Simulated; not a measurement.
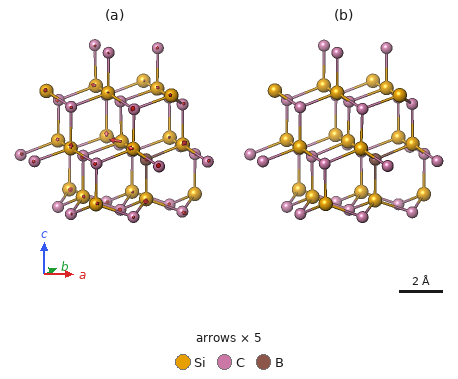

The structure of a defect cell of composition Si₄₈C₄₇B (cell charge +1) before (left) and after (right) a relaxation, at one scale. The red arrows give the displacements, 5 times their true length.

A ball-and-stick model of the atoms within 5.0 Å of the atom that moves most (axes of the cell of the calculation), seen slightly off an axis.

The atoms of the start lie slightly off their symmetric places, so part of the fall in energy undoes that.

The calculation used an electronic-structure code, DFT, PBEsol, PAW, plane waves. Settings: plane-wave cutoff 420 eV; k-point mesh 1 × 1 × 1; mesh shifted by (0.25, 0.25, 0.25); collinear spin; atoms relaxed in a fixed cell; force threshold 0.03 eV/Å; at most 80 steps.

> Summarise the run.

Over 5 geometry steps the energy falls by 1.502 eV per cell of the calculation. Largest force component: 2.3 eV/Å at the start, 0.0096 eV/Å at the end. The largest move is that of a Si atom, 0.12 Å roughly along −a. By element the largest moves are Si 0.12 Å, C 0.06 Å, B 0.04 Å. The lattice vectors keep their values. Among the contacts that change: B–Si 1.872 → 1.997 Å, C–Si 1.946 → 1.863 Å, C–Si 1.817 → 1.888 Å, C–Si 1.953 → 1.883 Å. Among the angles between lasting bonds that change: C–Si–C 107.1° → 113.0°, Si–C–Si 111.7° → 106.4°, C–Si–B 109.2° → 104.6°. The program noted that the starting moments weren't kept.

Limits of the set-up: the cell is charged, on a uniform background, and energies carry no finite-size correction.

Run time: the PBEsol relaxation behind this (96 atoms in its input) took 4.9 s of wall time on one NVIDIA GB200 GPU, with 8 threads of Arm Neoverse V2. The command was `dft run in.yaml --threads 8 --pin off --max-ram 118750MiB --runs-dir r --events-out ev --progress --plain --backend cuda --devices 0, --max-vram 170GiB`. The host was shared, so the time is rough. The program was a development build.
